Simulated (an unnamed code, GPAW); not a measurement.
# CN/Sc(0001): converging a work function

How do cutoff, mesh, smearing and the dipole layer change the work function of CN/Sc(0001)?

Program: GPAW 26.7.0 and the unnamed code. Level of theory: unnamed-code plane waves; slab in vacuum with a dipole correction, relaxation, in the first sound run; inputs show where later runs differ. Results are calculated unless marked as measured.

**1. Set-up**

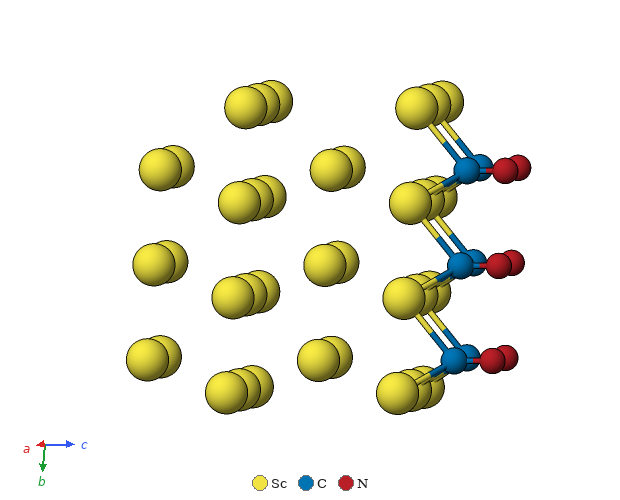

Start, viewed from the side, with the c axis across the page; scandium yellow, carbon blue, nitrogen red. 2×3×1 cells are drawn. Bonds to atoms that aren't drawn are left out. Some periodic images of atoms are drawn too.

The cell holds 6 atoms: 4 Sc, 1 C and 1 N. Cell: a = 3.310 Å, b = 3.310 Å, c = 24.643 Å, α = 90.0°, β = 90.0°, γ = 60.0°. Vacuum lies along c.

Structure file:

```
Sc C N
1.0
     3.31000    0.00000    0.00000
     1.65500    2.86654    0.00000
     0.00000    0.00000   24.64326
Sc C N
4 1 1
Direct
  0.66667 0.66667 0.28405
  0.00000 0.00000 0.39110
  0.66667 0.66667 0.49815
  0.00000 0.00000 0.60520
  0.66667 0.66667 0.66806
  0.66667 0.66667 0.71595
```

**2. Relaxation**

Forces are removed first; all later runs use this geometry. The lowest 2 atoms are held at bulk positions and keep their forces.

Contents of input.yaml:

```yaml
crystal:
  lattice:
    - [3.31, 0.0, 0.0]
    - [1.655, 2.8665440865, 0.0]
    - [0.0, 0.0, 24.6432634744]
  atoms:
    - { symbol: Sc, position: [0.6666666667, 0.6666666667, 0.2840532873] }
    - { symbol: Sc, position: [0.0, 0.0, 0.3911036381] }
    - { symbol: Sc, position: [0.6666666667, 0.6666666667, 0.4981539889] }
    - { symbol: Sc, position: [0.0, 0.0, 0.6052043397] }
    - { symbol: C, position: [0.6666666667, 0.6666666667, 0.6680634443] }
    - { symbol: "N", position: [0.6666666667, 0.6666666667, 0.7159467127] }
kpoints:
  mp_grid: { grid: [11, 11, 1] }
hamiltonian:
  xc: pbe
scf:
  occupations: { method: fermi_dirac, width: 0.1 }
efield:
  axis: 3
  dipole_correction: true
  ramp_width: 0.05
relax:
  f_tol: 0.02
  max_steps: 60
  constraints: [{ sites: [0, 1] }]
output:
  write_potential: true
  write_density: true
  volumetric_format: npy
```

On the command line:

```
dft run input.yaml --threads 2 --pin off --max-ram 4096MiB --backend cpu --events-out ev --progress --plain --runs-dir out
```

Numbers of over 12 decimals in the logs are rounded to 6 here.

The log of the run:

```text
Engine: dft, aarch64-unknown-linux-gnu
Pseudopotentials: kind: paw
Pseudopotential: Sc, paw, valence charge 11, recommended cutoff 420 eV (normal), Sc.paw
Pseudopotential: C, paw, valence charge 4, recommended cutoff 420 eV (normal), C.paw
Pseudopotential: N, paw, valence charge 5, recommended cutoff 420 eV (normal), N.paw
Functional definition: PBE
  parameter kappa = 0.804
  parameter beta = 0.066725
  exchange = pbe_x(kappa = kappa, mu = beta*pi^2/3)
  correlation = pbe_c(beta = beta)
Crystal: 6 atoms, lattice volume = 233.822 Å³
Basis set: ecut = 420 eV, 4667 PW (Γ), exchange–correlation on 48×48×360 points (8 copies of the dense FFT grid, shifted against one another)
Bands: 33, of which v1, the nominal top of the filled ones, is band 27 counted from 1 (26 counted from 0)
Symmetry: 6 space group operations
Space group: P3m1 (ITA 156), of the structure as read, at distance tolerance 6.2e-5 Å
k-points: 16 of 121 (time reversal used)
Non-local potential: Sc, projectors of the file, l = 0: 3, l = 1: 2, l = 2: 3, l = 3: 1
Non-local potential: C, projectors of the file, l = 0: 2, l = 1: 2, l = 2: 1
Non-local potential: N, projectors of the file, l = 0: 2, l = 1: 2, l = 2: 1
PAW form: soft (Blöchl's): semilocal exchange-correlation on the pseudo side does not see the compensation charge
PAW one-centre angular grid: Sc, 590 points (default); XC on 64 Gauss nodes
PAW one-centre angular grid: C, 110 points (default); XC on 64 Gauss nodes
PAW one-centre angular grid: N, 110 points (default); XC on 64 Gauss nodes
Initial density: superposition of atomic densities (neutral atoms: chi_scale 0, normalization atom), corrected by the library's trained network
Initial wavefunctions: pseudopotential atomic-orbital guess
Functional: x = pbe(κ = 0.804, μ = 0.219515), c = pbe(β = 0.066725)
SCF iter   1: F=—  HF=-9177.014804 eV  |F-HF|=—  |Δ(HF+E_count)|=         —  Δρ=1.90e-2  dr2=2.83e1  ethr=1.77e-3  p=-0.140 e·Å  D=-1.08e-1 V/Å  ΔV_dip=2.67 eV  dr2_dipole=1.71e1  V_vac-E_F(+/−)=6.45/3.78 eV  ⟨swp⟩=8.3  Hψ=2553  notcnv=0
efield: sawtooth ramp at fractional position 0.9750 (placed from the atoms, in the widest stretch of the axis that holds none; the zero of the levels goes with the place), width 0.0500; the density the first Hamiltonian is built on has a dipole p = -0.140 e·Å; the dipole correction subtracts the counter field D = -1.08e-1 V/Å, which shifts the + side's vacuum level by +2.67 eV against the − side's; the planar-averaged density in the ramp window peaks in size at 9.2e-5 e/Å³
preconditioner: auto → LDOS  [metal: Δε(μ)=0.016 eV  Ē_g=3.623 eV  σ=0.100 eV  W_gap=0.04  n_scr=16 (ndim 8)  ℏωp=10.6 eV  f_vac=0.434  D(μ)=8.32/eV (n_scr^D=84)  β→1.0]
SCF iter   2: F=—  HF=-9176.728565 eV  |F-HF|=—  |Δ(HF+E_count)|=   2.86e-1  Δρ=4.60e-3  dr2=1.70e-1  ethr=1.77e-3  p=-0.232 e·Å  D=-1.80e-1 V/Å  ΔV_dip=4.43 eV  dr2_dipole=9.79e-2  V_vac-E_F(+/−)=7.91/3.48 eV  ⟨swp⟩=2.1  Hψ=863  notcnv=0
SCF iter   3: F=—  HF=-9176.735882 eV  |F-HF|=—  |Δ(HF+E_count)|=   7.32e-3  Δρ=5.27e-3  dr2=1.03e-1  ethr=3.21e-4  p=-0.216 e·Å  D=-1.67e-1 V/Å  ΔV_dip=4.12 eV  dr2_dipole=6.19e-3  V_vac-E_F(+/−)=7.71/3.59 eV  ⟨swp⟩=2.2  Hψ=771  notcnv=0
SCF iter   4: F=—  HF=-9176.720222 eV  |F-HF|=—  |Δ(HF+E_count)|=   1.57e-2  Δρ=1.26e-3  dr2=9.78e-3  ethr=1.94e-4  p=-0.223 e·Å  D=-1.73e-1 V/Å  ΔV_dip=4.26 eV  dr2_dipole=8.47e-4  V_vac-E_F(+/−)=7.85/3.59 eV  ⟨swp⟩=2.0  Hψ=750  notcnv=0
SCF iter   5: F=—  HF=-9176.719628 eV  |F-HF|=—  |Δ(HF+E_count)|=   5.93e-4  Δρ=2.62e-4  dr2=3.89e-4  ethr=1.85e-5  p=-0.223 e·Å  D=-1.72e-1 V/Å  ΔV_dip=4.24 eV  dr2_dipole=8.13e-8  V_vac-E_F(+/−)=7.85/3.60 eV  ⟨swp⟩=2.0  Hψ=605  notcnv=0
SCF iter   6: F=—  HF=-9176.719668 eV  |F-HF|=—  |Δ(HF+E_count)|=   3.95e-5  Δρ=8.75e-5  dr2=5.33e-5  ethr=7.35e-7  p=-0.222 e·Å  D=-1.72e-1 V/Å  ΔV_dip=4.23 eV  dr2_dipole=2.54e-5  V_vac-E_F(+/−)=7.85/3.62 eV  ⟨swp⟩=2.3  Hψ=766  notcnv=0
SCF iter   7: F=-9176.719683 eV  HF=-9176.719682 eV  |F-HF|=8.00e-7  |Δ(HF+E_count)|=   1.45e-5  Δρ=2.86e-5  dr2=4.85e-6  ethr=1.89e-8  p=-0.221 e·Å  D=-1.71e-1 V/Å  ΔV_dip=4.22 eV  dr2_dipole=4.18e-7  V_vac-E_F(+/−)=7.85/3.63 eV  ⟨swp⟩=12.6  Hψ=5208  notcnv=0
WARN: efield: at this solve's end the planar-averaged density reaches 1.26e-5 e/Å³ inside the ramp window [0.9344, 0.0656] (bound 1e-5 e/Å³); the window's nearer edge stands 5.38 Å from this solve's nearest atom along the axis. Its work functions, free energy, forces, stress, dipole, levels and responses can be off, and this figure does not tell by how much. A short vacuum, a low `basis.ecutwfc` or `basis.ecutrho_ratio` and negative occupations (`scf.occupations.method`) can put density there. See the manual's quickstart, § The vacuum guard
SCF 1 converged in 7 iterations: F = -9176.719683 eV  dr2 = 4.85e-6
  greatest PAW one-centre occupation: 0.998 electrons in one spin orbital (limit 2), on the Sc atom at site 2 (counted from 0), in its partial waves of l = 0
relax step   1: F+E_penalty+E_count = -9176.71968300 eV  Δ(F+E_penalty+E_count) = +0.000e0 eV  max|allowed force component| = 7.752e-1 eV/Å  Δτ_max = 0.0000 Å  (7 SCF iters, dr2 threshold 1.00e-5 eV, accepted)
Initial density: handed on by an earlier stage of this run
Initial wavefunctions: those handed on with the density
SCF iter   1: F=—  HF=-9177.020531 eV  |F-HF|=—  |Δ(HF+E_count)|=         —  Δρ=3.11e-2  dr2=1.86e0  ethr=3.10e-3  p=-0.221 e·Å  D=-1.71e-1 V/Å  ΔV_dip=4.22 eV  dr2_dipole=1.75e-1  V_vac-E_F(+/−)=7.86/3.64 eV  ⟨swp⟩=4.1  Hψ=1449  notcnv=0
efield: sawtooth ramp at fractional position 0.9750 (handed on by an earlier solve), width 0.0500; the density the first Hamiltonian is built on has a dipole p = -0.221 e·Å; the dipole correction subtracts the counter field D = -1.71e-1 V/Å, which shifts the + side's vacuum level by +4.22 eV against the − side's; the planar-averaged density in the ramp window peaks in size at 1.2e-5 e/Å³
preconditioner: auto → LDOS  [metal: Δε(μ)=0.046 eV  Ē_g=3.543 eV  σ=0.100 eV  W_gap=0.11  n_scr=16 (ndim 8)  ℏωp=10.6 eV  f_vac=0.443  D(μ)=8.71/eV (n_scr^D=86)  β→1.0]
SCF iter   2: F=—  HF=-9177.204632 eV  |F-HF|=—  |Δ(HF+E_count)|=   1.84e-1  Δρ=2.66e-2  dr2=2.78e0  ethr=3.10e-3  p=-0.180 e·Å  D=-1.39e-1 V/Å  ΔV_dip=3.43 eV  dr2_dipole=2.03e-2  V_vac-E_F(+/−)=7.06/3.63 eV  ⟨swp⟩=2.9  Hψ=925  notcnv=0
SCF iter   3: F=—  HF=-9176.781631 eV  |F-HF|=—  |Δ(HF+E_count)|=   4.23e-1  Δρ=2.75e-3  dr2=2.01e-2  ethr=3.10e-3  p=-0.200 e·Å  D=-1.55e-1 V/Å  ΔV_dip=3.82 eV  dr2_dipole=7.09e-3  V_vac-E_F(+/−)=7.46/3.64 eV  ⟨swp⟩=2.0  Hψ=892  notcnv=0
[...]
SCF iter   6: F=-9176.782843 eV  HF=-9176.782846 eV  |F-HF|=2.51e-6  |Δ(HF+E_count)|=   7.73e-7  Δρ=2.24e-5  dr2=2.95e-6  ethr=2.69e-8  p=-0.198 e·Å  D=-1.53e-1 V/Å  ΔV_dip=3.77 eV  dr2_dipole=1.79e-7  V_vac-E_F(+/−)=7.42/3.65 eV  ⟨swp⟩=12.2  Hψ=5202  notcnv=0
WARN: efield: at this solve's end the planar-averaged density reaches 1.20e-5 e/Å³ inside the ramp window [0.9344, 0.0656] (bound 1e-5 e/Å³); the window's nearer edge stands 5.38 Å from this solve's nearest atom along the axis. Its work functions, free energy, forces, stress, dipole, levels and responses can be off, and this figure does not tell by how much. A short vacuum, a low `basis.ecutwfc` or `basis.ecutrho_ratio` and negative occupations (`scf.occupations.method`) can put density there. See the manual's quickstart, § The vacuum guard
SCF 3 converged in 6 iterations: F = -9176.782843 eV  dr2 = 2.95e-6
relax step   3: F+E_penalty+E_count = -9176.78284340 eV  Δ(F+E_penalty+E_count) = -3.596e-3 eV  max|allowed force component| = 6.983e-2 eV/Å  Δτ_max = 0.0328 Å  (6 SCF iters, dr2 threshold 1.43e-5 eV, accepted)
SCF iter   1: F=—  HF=-9176.783344 eV  |F-HF|=—  |Δ(HF+E_count)|=         —  Δρ=5.38e-4  dr2=1.28e-2  ethr=5.45e-5  p=-0.198 e·Å  D=-1.53e-1 V/Å  ΔV_dip=3.77 eV  dr2_dipole=4.88e-3  V_vac-E_F(+/−)=7.42/3.65 eV  ⟨swp⟩=2.0  Hψ=832  notcnv=0
efield: sawtooth ramp at fractional position 0.9750 (handed on by an earlier solve), width 0.0500; the density the first Hamiltonian is built on has a dipole p = -0.198 e·Å; the dipole correction subtracts the counter field D = -1.53e-1 V/Å, which shifts the + side's vacuum level by +3.77 eV against the − side's; the planar-averaged density in the ramp window peaks in size at 1.2e-5 e/Å³
preconditioner: auto → LDOS  [metal: Δε(μ)=0.021 eV  Ē_g=3.569 eV  σ=0.100 eV  W_gap=0.05  n_scr=16 (ndim 8)  ℏωp=10.6 eV  f_vac=0.440  D(μ)=8.86/eV (n_scr^D=86)  β→1.0]
SCF iter   2: F=—  HF=-9176.783098 eV  |F-HF|=—  |Δ(HF+E_count)|=   2.46e-4  Δρ=1.51e-4  dr2=7.69e-5  ethr=2.41e-5  p=-0.199 e·Å  D=-1.54e-1 V/Å  ΔV_dip=3.79 eV  dr2_dipole=3.53e-6  V_vac-E_F(+/−)=7.44/3.64 eV  ⟨swp⟩=1.0  Hψ=656  notcnv=0
SCF iter   3: F=—  HF=-9176.782991 eV  |F-HF|=—  |Δ(HF+E_count)|=   1.07e-4  Δρ=8.36e-5  dr2=4.54e-5  ethr=1.45e-7  p=-0.198 e·Å  D=-1.53e-1 V/Å  ΔV_dip=3.78 eV  dr2_dipole=3.71e-7  V_vac-E_F(+/−)=7.42/3.65 eV  ⟨swp⟩=2.8  Hψ=911  notcnv=0
SCF iter   4: F=—  HF=-9176.782986 eV  |F-HF|=—  |Δ(HF+E_count)|=   5.34e-6  Δρ=4.48e-5  dr2=1.21e-5  ethr=8.57e-8  p=-0.198 e·Å  D=-1.54e-1 V/Å  ΔV_dip=3.78 eV  dr2_dipole=1.81e-7  V_vac-E_F(+/−)=7.43/3.65 eV  ⟨swp⟩=2.5  Hψ=809  notcnv=0
SCF iter   5: F=—  HF=-9176.782985 eV  |F-HF|=—  |Δ(HF+E_count)|=   4.96e-7  Δρ=1.47e-5  dr2=1.27e-6  ethr=2.28e-8  p=-0.198 e·Å  D=-1.54e-1 V/Å  ΔV_dip=3.78 eV  dr2_dipole=8.79e-9  V_vac-E_F(+/−)=7.43/3.65 eV  ⟨swp⟩=2.0  Hψ=632  notcnv=0
SCF iter   6: F=—  HF=-9176.782986 eV  |F-HF|=—  |Δ(HF+E_count)|=   1.82e-7  Δρ=4.69e-6  dr2=1.50e-7  ethr=2.41e-9  p=-0.198 e·Å  D=-1.54e-1 V/Å  ΔV_dip=3.78 eV  dr2_dipole=4.82e-9  V_vac-E_F(+/−)=7.43/3.65 eV  ⟨swp⟩=2.0  Hψ=688  notcnv=0
SCF iter   7: F=-9176.782986 eV  HF=-9176.782986 eV  |F-HF|=7.82e-9  |Δ(HF+E_count)|=   6.27e-8  Δρ=1.72e-6  dr2=1.64e-8  ethr=1.89e-10  p=-0.198 e·Å  D=-1.54e-1 V/Å  ΔV_dip=3.78 eV  dr2_dipole=1.59e-9  V_vac-E_F(+/−)=7.43/3.65 eV  ⟨swp⟩=9.5  Hψ=3531  notcnv=0
WARN: efield: at this solve's end the planar-averaged density reaches 1.20e-5 e/Å³ inside the ramp window [0.9344, 0.0656] (bound 1e-5 e/Å³); the window's nearer edge stands 5.38 Å from this solve's nearest atom along the axis. Its work functions, free energy, forces, stress, dipole, levels and responses can be off, and this figure does not tell by how much. A short vacuum, a low `basis.ecutwfc` or `basis.ecutrho_ratio` and negative occupations (`scf.occupations.method`) can put density there. See the manual's quickstart, § The vacuum guard
SCF 4 converged in 7 iterations: F = -9176.782986 eV  dr2 = 1.64e-8
relax step   4: F+E_penalty+E_count = -9176.78298566 eV  Δ(F+E_penalty+E_count) = -1.423e-4 eV  max|allowed force component| = 5.256e-3 eV/Å  Δτ_max = 0.0054 Å  (7 SCF iters, accepted)
NSCF: frozen V_eff on 16 k-points
the band table was solved once a step of the walk had ended and its energy, with any forces and stress, was formed, with the checks that follow a solve (2449 applications of the Hamiltonian). They found nothing against the state; the energy, forces and stress were not computed again (output.eigenvalues in the input reference)
WARN: The input density's exchange-correlation potential varies sharply where the density is thin. Do not read a vacuum level from v_tot or v_xc, or from such a field of the output density. On a cell that repeats whose density bears no net charge and no dipole along the vacuum's axis use v_es (v_loc + v_h of the components); under efield.dipole_correction with no amplitude use v_es + v_field, which holds any external [...]
SCF converged after 7 iterations
Free energy (F): -9176.782986 eV
Harris-Foulkes:  -9176.782986 eV  (|F-HF|=7.82e-9)
Internal energy: -9176.501516 eV  (E = F + TS)
E sigma→0 (E₀):  -9176.642251 eV
Entropy (-TS):   -0.281469 eV (-46.912 meV/atom)
Fermi energy:    1.585770 eV
Dipole field:    D = -0.153489 V/Å  (p = -0.198336 e·Å, saw-weighted, corrected)
Work function:   Φ+ = 7.4291 eV   Φ− = 3.6465 eV
Levels:          The Fermi level and band energies are counted from a zero that moves with the ramp; work functions are not
Vacuum region:   at the solve's end the planar-averaged density reaches 1.20e-5 e/Å³ inside the ramp window [0.9344, 0.0656] (bound 1e-5 e/Å³)
--- Per-component energies (eV) ---
  E_band       = -1077.025372
  E_kinetic    = 1253.320414
  E_local      = -31544.856657  (includes V_loc(G=0)·N_el)
  E_nonlocal   = 408.357689
  E_hartree    = 14971.841954
  E_xc         = -520.598680
  E_vxc        = -645.678929  (∫ρ·V_xc dr)
  E_paw        = -4047.711113  (= ΣΔE_a)
  E_vpaw       = -489.010118  (= ΣTr[D̂ρ^β])
  E_aug_tail   = 0.000134  (compensation charges beyond the density's cutoff)
  E_efield     = 0.015221  (sawtooth field / dipole correction)
  E_vefield    = -2.850809  (∫n·V_field dr)
  E_ewald      = 10303.129522
  E_smearing   = -0.281469  (= −TS)
  E_closure    = 0.000000  (closes the sum)
  Σ components = -9176.782986   (vs F -9176.782986, Δ=0.00e0)
--- Forces (eV/Å), atoms counted from 1 ---
  atom   1  Sc     0.00000000     0.00000000     0.24705505
  atom   2  Sc    -0.00000000    -0.00000000    -0.24644063
  atom   3  Sc     0.00000000     0.00000000    -0.00374598
  atom   4  Sc    -0.00000000    -0.00000000     0.00525633
  atom   5  C     -0.00000000    -0.00000000     0.00214274
  atom   6  N      0.00000000     0.00000000    -0.00425015
  max |Σ_I F_I| component: 1.74e-5 eV/Å
--- Band table (eV; the first three rows and the last of 16) ---
  k-point 0: bands = [... 23 lower, -0.7961, 1.0177, 1.6803, 2.1926, 2.5873, 2.7242, 2.7242, 2.9632, ... 2 higher]
  k-point 1: bands = [... 23 lower, -0.6593, 0.9854, 1.6938, 2.1294, 2.5358, 2.6755, 2.7905, 2.8259, ... 2 higher]
  k-point 2: bands = [... 23 lower, -0.2972, 0.9606, 1.6439, 2.0047, 2.2847, 2.4210, 2.6383, 2.8156, ... 2 higher]
  k-point 15: bands = [... 23 lower, 1.0151, 1.1117, 1.2506, 1.5186, 1.6853, 2.0364, 2.0709, 2.1313, ... 2 higher]
--- Relaxed structure (4 steps of the walk, 4 accepted, 0 SCFs on fresh bases) ---
  F+E_penalty+E_count = -9176.78298566 eV   max|allowed force component| = 5.256e-3 eV/Å
  atoms:
    - { symbol: Sc, position: [0.666667, 0.666667, 0.284053] }
    - { symbol: Sc, position: [-2.4671622769088904e-17, -2.4671622769088907e-17, 0.3911036381] }
    - { symbol: Sc, position: [0.666667, 0.666667, 0.496337] }
    - { symbol: Sc, position: [-2.4667987947743115e-17, -2.4671622769088907e-17, 0.605207] }
    - { symbol: C, position: [0.666667, 0.666667, 0.661654] }
    - { symbol: N, position: [0.666667, 0.666667, 0.709586] }
```

It took 44 s on 2 threads of Arm Neoverse N1, shared host; peak memory 0.48 GiB.

This run has no spin polarisation although its electron count is odd.

Relaxation path:

```
step  energy less that of the first step (eV)  largest force component (eV/Å)
   1                                   0.0000                          0.7752
   2                                  -0.0596                          0.4777
   3                                  -0.0632                          0.0698
   4                                  -0.0633                          0.0053
```

Forces are held to the 6 operations that the run works with; a distortion that breaks them can't arise in this run.

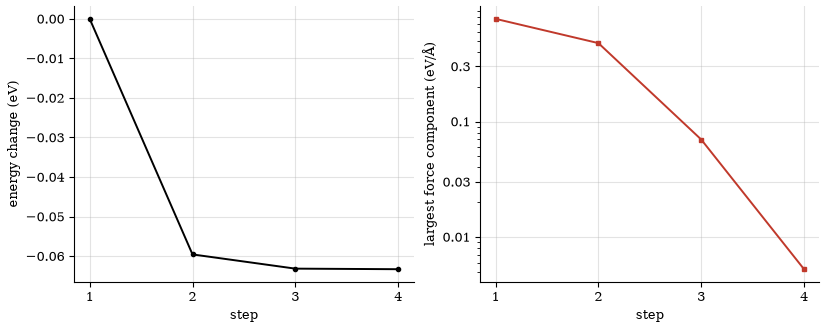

Energy and largest force along the relaxation.

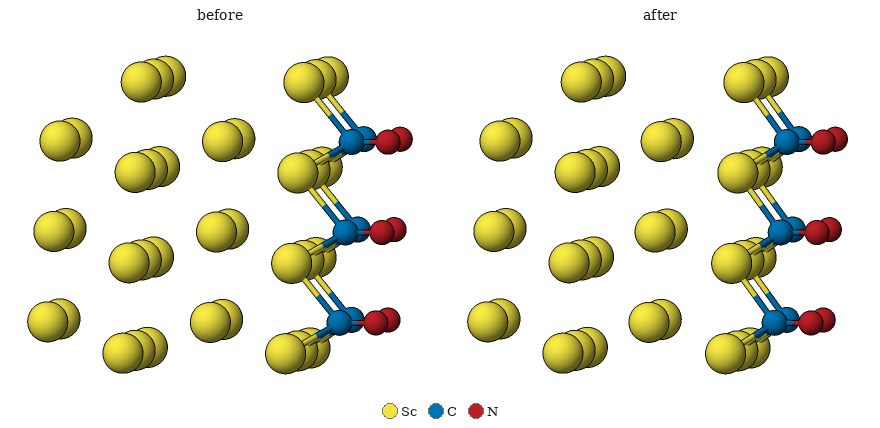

Before and after, at one scale. Bonds to atoms that aren't drawn are left out.

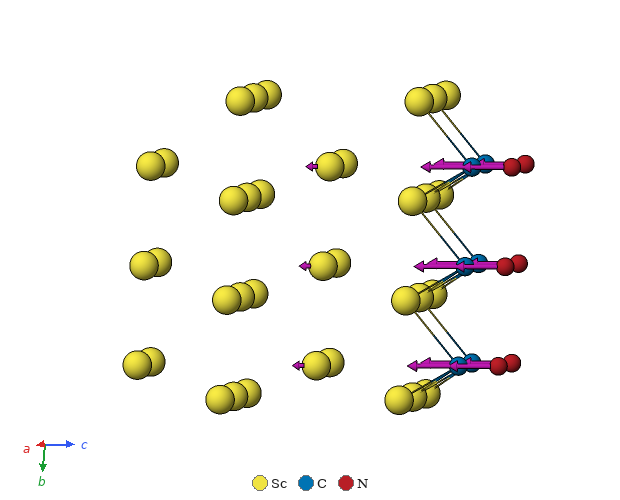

Displacements in the relaxation, exaggerated; the longest in the cell stands for 0.16 Å. Bonds to atoms that aren't drawn are left out. 2×3×1 cells are drawn. Some periodic images of atoms are drawn too.

The atoms that moved most (Å):

```
atom     dx     dy      dz  length
  C5  0.000  0.000  -0.158   0.158
  N6  0.000  0.000  -0.157   0.157
 Sc3  0.000  0.000  -0.045   0.045
```

The relaxed structure:

```xyz
6
Lattice="3.3100 0.0000 0.0000 1.6550 2.8665 0.0000 0.0000 0.0000 24.6433" Properties=species:S:1:pos:R:3
Sc    3.3100    1.9110    7.0000
Sc    0.0000    0.0000    9.6381
Sc    3.3100    1.9110   12.2314
Sc    0.0000    0.0000   14.9143
C     3.3100    1.9110   16.3053
N     3.3100    1.9110   17.4865
```

This step gave:

```yaml
free_energy: -9176.7830 eV
smearing_term_ts: 0.2815 eV
symmetry_operations: 6
upper_work_function: 7.429 eV
lower_work_function: 3.647 eV
dipole_along_the_normal: -0.1983 e·Å
dipole_field: -0.1535 V/Å
vacuum_level_above: 9.015 eV
vacuum_level_below: 5.232 eV
```

(Part 1 of 3 ends here.)

[Logs are printed without paths, hosts, clocks, repeated set-up lines and the standing remarks that a program may print on its own settings, such as how far it seeks lower states.]

[Hosts, paths, dates, database ids (printed as entryN), source tags and the programs' standing remarks are cut or masked in the printed files.]
